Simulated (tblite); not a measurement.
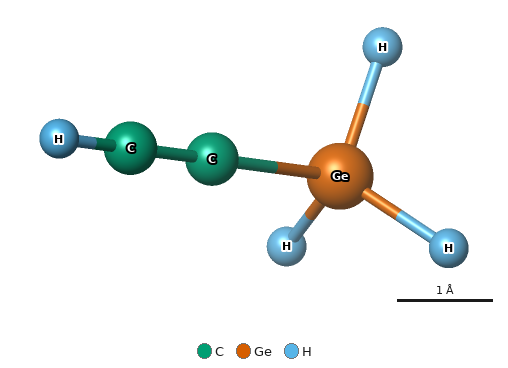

The structure as given in the input (ball-and-stick view, seen at a tilt). Sticks mark near contacts. Bond lengths as drawn: C–C 1.20 Å, C–Ge 1.89 Å, C–H 1.05 Å and Ge–H 1.49 Å.

C2H4Ge: calculation of the molecule and its ions

- system: C2H4Ge, SMILES C#[C][GeH3]
- method: GFN2-xTB, R-SCC, ALPB solvent benzene (tblite 0.8.0)

The geometry was optimised with GFN2-xTB.

## The input (script.py)
```python
"""GFN2-xTB vertical ionisation and attachment"""
import json
import numpy as np
from tblite.interface import Calculator
from tblite.interface import symbols_to_numbers

symbols = list(map(str, np.loadtxt("start.xyz", skiprows=2, usecols=0, dtype=str, ndmin=1)))
numbers = np.array(symbols_to_numbers(symbols))
positions = np.loadtxt("start.xyz", skiprows=2, usecols=(1, 2, 3), ndmin=2) / 0.5291772

def run(charge, uhf):
    tb = Calculator("GFN2-xTB", numbers, positions, charge=charge, uhf=uhf)
    tb.add("alpb-solvation", "benzene")
    return tb.singlepoint()

states = [[0, 0], [1, 1], [-1, 1]]  # charge, unpaired electrons
runs = [run(q, n) for q, n in states]
e = np.array([x.get('energy') for x in runs])
for (q, n), x in zip(states, e):
    print(f"charge {q:+d}, {n} unpaired: E = {x:.8f} Eh, relative {(x - e[0]) * 27.211386:.4f} eV")
ip, ea = (e[1] - e[0]) * 27.211386, (e[0] - e[2]) * 27.211386
print(f"vertical IP {ip:.4f} eV, vertical EA {ea:.4f} eV (differences of total energies, no empirical shift)")
print(f"chemical potential {-(ip + ea) / 2:.4f} eV, hardness {ip - ea:.4f} eV")
q0, qp, qm = (x.get("charges") for x in runs)
print("condensed Fukui functions   f-      f+")
for i, s in enumerate(symbols):
    print(f"{s:<2}{i + 1:<3} {qp[i] - q0[i]:24.4f} {q0[i] - qm[i]:7.4f}")
out = {k: np.asarray(runs[0].get(k)).tolist() for k in ("energy", "gradient", "charges", "dipole", "orbital-energies", "orbital-occupations")}
out.update(symbols=symbols, positions=(positions * 0.529177210903).tolist(), state_energies=e.tolist(), state_charges=[x.get("charges").tolist() for x in runs])
json.dump(out, open("results.json", "w"))
```

## File start.xyz
```
7
start geometry
C     -0.807247    -1.826820     0.128382
C     -0.315934    -0.731356     0.047587
Ge     0.457976     0.990629    -0.080896
H     -1.237821    -2.785798     0.199827
H      0.138877     1.562724    -1.420932
H     -0.109846     1.854634     0.994277
H      1.935095     0.867887     0.085955
```

Launch command:
```bash
python script.py
```

## The program's output
```
------------------------------------------------------------
  cycle        total energy    energy error   density error
------------------------------------------------------------
      1     -8.149588775847  -8.3081437E+00   2.3518707E-01
      2     -8.153521784348  -3.9330085E-03   1.4311228E-01
      3     -8.149935153105   3.5866312E-03   6.7776059E-02
      4     -8.151896218122  -1.9610650E-03   3.8021484E-02
      5     -8.155635892374  -3.7396743E-03   1.7657227E-02
      6     -8.156391983299  -7.5609092E-04   2.4379190E-03
      7     -8.156401542735  -9.5594369E-06   4.8842780E-04
      8     -8.156401579746  -3.7010958E-08   1.1662585E-04
      9     -8.156401601780  -2.2033435E-08   2.7965318E-05
     10     -8.156401602414  -6.3393202E-10   1.1826486E-05
------------------------------------------------------------

 total:                                   0.001 sec
------------------------------------------------------------
  cycle        total energy    energy error   density error
------------------------------------------------------------
      1     -7.648677150527  -7.8072321E+00   2.5068494E-01
      2     -7.657326732619  -8.6495821E-03   1.5792976E-01
      3     -7.554954706923   1.0237203E-01   1.5234759E-01
      4     -7.667087190010  -1.1213248E-01   5.5523833E-02
      5     -7.680997027287  -1.3909837E-02   3.1656027E-02
      6     -7.679232570297   1.7644570E-03   2.8607995E-02
      7     -7.682004606680  -2.7720364E-03   2.1064978E-02
      8     -7.685046198644  -3.0415920E-03   5.8311587E-03
      9     -7.685090798644  -4.4600000E-05   4.1708090E-03
     10     -7.685182062331  -9.1263687E-05   1.9546939E-03
     11     -7.685206624105  -2.4561774E-05   4.2782446E-04
     12     -7.685207774483  -1.1503783E-06   1.5180737E-04
     13     -7.685207936353  -1.6186986E-07   1.6655984E-05
------------------------------------------------------------

 total:                                   0.001 sec
------------------------------------------------------------
  cycle        total energy    energy error   density error
------------------------------------------------------------
      1     -8.160804984651  -8.3193600E+00   1.8511577E-01
      2     -7.986730340215   1.7407464E-01   2.2734046E-01
      3     -8.286172746558  -2.9944241E-01   1.1651657E-01
      4     -8.159458902170   1.2671384E-01   1.1643949E-01
      5     -8.282816401312  -1.2335750E-01   2.8266913E-02
      6     -8.286900589087  -4.0841878E-03   6.1581542E-03
      7     -8.286919983220  -1.9394134E-05   4.1094569E-03
      8     -8.286991243111  -7.1259890E-05   1.0888641E-03
      9     -8.286994159537  -2.9164265E-06   4.9222844E-04
     10     -8.286994513023  -3.5348552E-07   4.2615847E-05
     11     -8.286994513936  -9.1302077E-10   1.1930913E-05
------------------------------------------------------------

 total:                                   0.001 sec
charge +0, 0 unpaired: E = -8.15640160 Eh, relative 0.0000 eV
charge +1, 1 unpaired: E = -7.68520794 Eh, relative 12.8218 eV
charge -1, 1 unpaired: E = -8.28699451 Eh, relative -3.5536 eV
vertical IP 12.8218 eV, vertical EA 3.5536 eV (differences of total energies, no empirical shift)
chemical potential -8.1877 eV, hardness 9.2682 eV
condensed Fukui functions   f-      f+
C 1                     0.1163  0.1715
C 2                     0.1038  0.1646
Ge3                     0.0224  0.0397
H 4                     0.0979  0.1456
H 5                     0.2199  0.1596
H 6                     0.2199  0.1596
H 7                     0.2198  0.1596
```

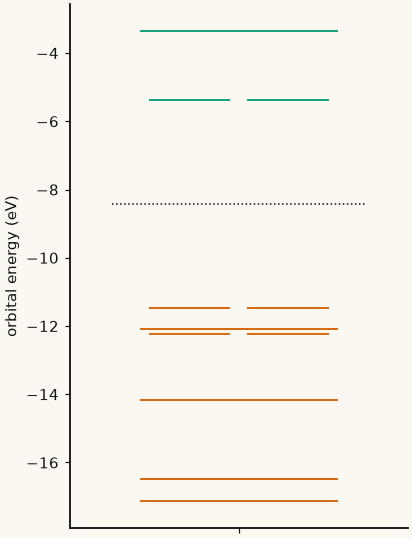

Orbital energies near the frontier; the dotted line parts filled from empty levels, and levels within 0.02 eV of each other stand side by side. Highest filled −11.48 eV, lowest empty −5.36 eV, 6.12 eV apart.

## Results in brief

- outcome: converged
- total energy: −8.156402 hartree
- basis functions: 21
- largest force: 0.004 eV/Å
- HOMO: −11.48 eV
- LUMO: −5.36 eV
- dipole moment: 0.12 D
- hardware: 1 thread of Intel Xeon (Granite Rapids), 64 GiB of memory available, shared host
- peak memory: 0.067 GiB

Time and hardware: the tblite run behind this (7 atoms in its input) took 0.1 s of wall time on one thread of Intel Xeon 6975P-C (Granite Rapids). The machine was shared with other jobs.
